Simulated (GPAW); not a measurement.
**1 ML Cr on Au(001), 3 substrate layers: one coupling from two orders, and a test**

Aim: get Heisenberg couplings of 1 ML Cr on Au(001), 3 substrate layers from the energies of collinear orders, with pencil and paper, and test them on an order left out of the fit.

Method: PBE; plane waves with GPAW's PAW setups, scalar-relativistic, in GPAW 26.7.0.

### Step 1. Set-up

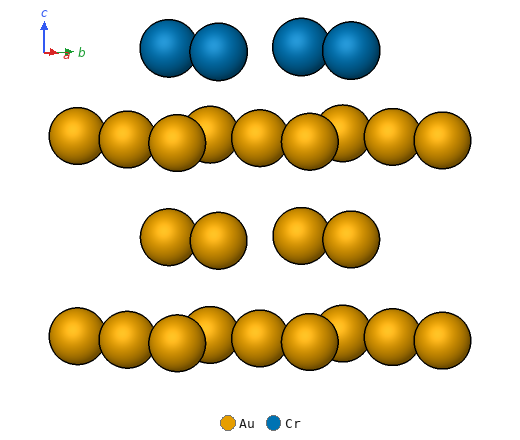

Start, viewed from the side, with the c axis up; gold orange, chromium blue. 2×2×1 cells are drawn. Some periodic images of atoms are drawn too.

The cell holds 4 atoms: 3 Au and 1 Cr. Cell: a = 2.878 Å, b = 2.878 Å, c = 19.873 Å, α = 90.0°, β = 90.0°, γ = 90.0°. pseudomorphic film on the substrate's lattice, hard-sphere layer spacings, unrelaxed, 14 A of vacuum. Vacuum lies along c.

### Step 2. The parallel order

All energies count from this run.

Input file order1.py:

```python
import json
import numpy as np
from ase import Atoms
from ase.parallel import paropen, parprint
from gpaw import GPAW

atoms = Atoms(['Au', 'Au', 'Au', 'Cr'],
    cell=[[2.877925, 0.0, 0.0],
         [0.0, 2.877925, 0.0],
         [0.0, 0.0, 19.8732]],
    scaled_positions=[[0.0, 0.0, 0.352233],
         [0.5, 0.5, 0.454632],
         [0.0, 0.0, 0.557032],
         [0.5, 0.5, 0.647767]],
    pbc=True,
    magmoms=[0.0, 0.0, 0.0, 2.5])
atoms.calc = GPAW(mode={'name': 'pw', 'ecut': 500},
    xc='PBE',
    kpts={'size': (12, 12, 1), 'gamma': True},
    occupations={'name': 'fermi-dirac', 'width': 0.05},
    convergence={'density': 1e-05, 'energy': 1e-05},
    maxiter=250,
    symmetry={'tolerance': 1e-4},
    txt='order1.txt')
e = atoms.get_potential_energy(force_consistent=True)
res = {'free_energy': e, 'energy_sigma0': atoms.get_potential_energy(), 'fermi_energy': atoms.calc.get_fermi_level()}
res['moments'] = atoms.get_magnetic_moments().tolist()
res['total'] = atoms.get_magnetic_moment()
parprint('site moments (muB):', np.round(res['moments'], 3))
parprint(f"total moment: {res['total']:.3f} muB")
parprint(f'free energy: {e:.6f} eV')
atoms.calc.write('order1.gpw')
with paropen('results.json', 'w') as f:
    json.dump(res, f)
```

Command:

```sh
$ OMP_NUM_THREADS=1 mpirun -n 4 gpaw python order1.py > order1.log
```

Numbers of over 12 decimals in the logs are rounded to 6 here.

The program printed:

```text
site moments (muB): [0.006 0.004 0.073 3.549]
total moment: 4.473 muB
free energy: -16.678364 eV

--- order1.txt ---
Input parameters:
  mode=PW(ecut=500),
  convergence={'density': 1e-05, 'energy': 1e-05},
  kpts=MonkhorstPack(size=(12, 12, 1), gamma=True),
  maxiter=250,
  occupations=Occupations(name='fermi-dirac', width=0.05),
  symmetry=Symmetry(tolerance=0.0001),
  xc=XC(name='PBE')

[...]
|         16 |        -0.778 |     1.000 |        -0.743 |     1.000 |
|         17 |        -0.778 |     1.000 |        -0.633 |     1.000 |
[...]
|         25 |         5.201 |     0.000 |         5.647 |     0.000 |
|         26 |         5.899 |     0.000 |         6.115 |     0.000 |
|         27 |         7.307 |     0.000 |         7.596 |     0.000 |
|         28 |         8.447 |     0.000 |         8.857 |     0.000 |

No gap
No difference between direct/indirect transitions

[key lines of the parts left out:]
Free energy:     -16.678364
Converged in 24 steps
dipole moment: (-19.769216, -19.769216, 0.102199)  # |e|*Ang
Fermi level: 1.326
```

Elapsed: 59 s, on 4 MPI ranks of Arm Neoverse V1, shared host; peak memory 0.97 GiB; 4 min of CPU time.

Spin moment in the augmentation sphere by atom:

```tsv
atom	spin moment in the augmentation sphere (μB)
Au1	0.01
Au2	0.00
Au3	0.07
Cr4	3.55
```

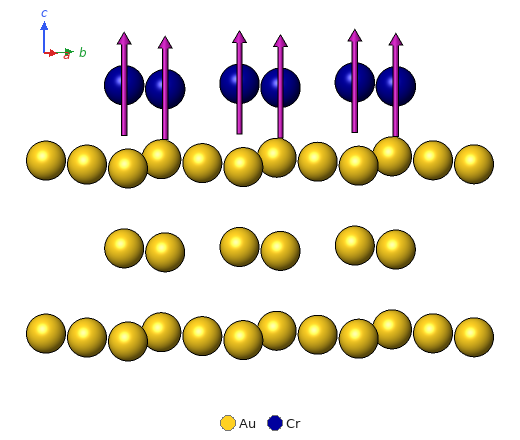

Spin moment in the augmentation sphere as arrows, the longest 3.55 μB. Up and down stand for the sign. Arrows give size and sign along the axis of quantisation, drawn up and down the page. 2×3×1 cells are drawn. Some periodic images of atoms are drawn too.

Numbers from this step:

```
magnetization : 4.473 μB
final state   : ferromagnetic
```

After 24 cycles the largest moment stands at 3.55 μB.

### Step 3. The orders used for the fit

The other orders were run with the same settings, on meshes that hold the same points. Free energies (smearing 0.05 eV, its entropy term included) are divided by the number of Cr atoms; q is in fractions of the reciprocal vectors of the first run's cell.

```tsv
order	atoms	mesh	free energy (eV)	eV per Cr	largest moment (μB)
F +	4	12×12×1	-16.6784	-16.6784	3.55
AF q=(0,1/2,0) +-	8	12×6×1	-33.8528	-16.9264	3.49
```

### Step 4. Counting neighbours

With E = −Σ J e_i·e_j over ordered pairs of unit vectors, turning a neighbour from parallel to opposed costs 2J a Cr atom. So an order lies 2 Σ n J over the parallel one, n being the opposed neighbours in each shell.

```tsv
shell	distance (Å)	neighbours	opposed in AF q=(0,1/2,0) +-	opposed in AF q=(1/2,1/2,0) +-
J1	2.88	4	2	4
J2	4.07	4	4	0
```

Only J1 is kept.

### Step 5. Solving

```
2 × 2 × J1 = -248.04 meV    (AF q=(0,1/2,0) +-)
J1 = -62.01 meV
```

### Step 6. The test

The couplings now give the orders that were left out:

```
2 × 4 × (-62.01) = -496.08 meV    (AF q=(1/2,1/2,0) +-)
```

The runs themselves:

```tsv
order	atoms	mesh	free energy (eV)	eV per Cr	largest moment (μB)	over the parallel order (meV)	foretold (meV)
AF q=(1/2,1/2,0) +-	8	6×12×1	-34.0495	-17.0248	3.41	-346.40	-496.08
```

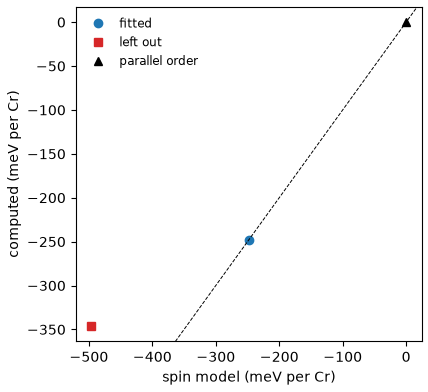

Computed energies of the orders against the model; the dashed line marks agreement.

### Step 7. One more shell

The miss asks for the next shell, which takes one more order into the fit and leaves none for a test.

```
2 × 2 × J1 + 2 × 4 × J2 = -248.04 meV    (AF q=(0,1/2,0) +-)
2 × 4 × J1 = -346.40 meV    (AF q=(1/2,1/2,0) +-)
J1 = -43.30 meV
J2 = -9.36 meV
```

### Step 8. What came out

```yaml
j1_cr_cr_at_2p88_a: -62.0 meV
largest_miss_on_the_orders_left_out: 150 meV
j1_with_2_shells: -43.3 meV
j2_with_2_shells: -9.36 meV
```

What this shows: The model misses the order left out by 150 meV, 43 % of the span of the orders, so it fails: these couplings alone don't describe the crystal. With the next shell added the couplings are J1 = -43.30 and J2 = -9.36 meV, untested. The first dropped shell that the test feels is J2 at 4.07 Å. The site moments spread by 4.0 % over the orders. In a metal couplings reach far, and the mesh was not tested. The couplings are effective ones: further shells with opposed neighbours are folded into them or show in the miss. No mean-field temperature is given: it needs a model that holds, an unfrustrated order and couplings in all three dimensions.

[Logs and program files are shortened in this print: banners, set-up blocks, solver, clock and traceback lines can be left out without a mark of their own.]

[Logs are printed without paths, hosts, clocks, repeated set-up lines and the standing remarks that a program may print on its own settings, such as how far it seeks lower states.]

[Hosts, paths, dates, database ids (printed as entryN), source tags and the programs' standing remarks are cut or masked in the printed files.]

[Where a cell is said to come from a database of computed structures, the database is the Materials Project.]
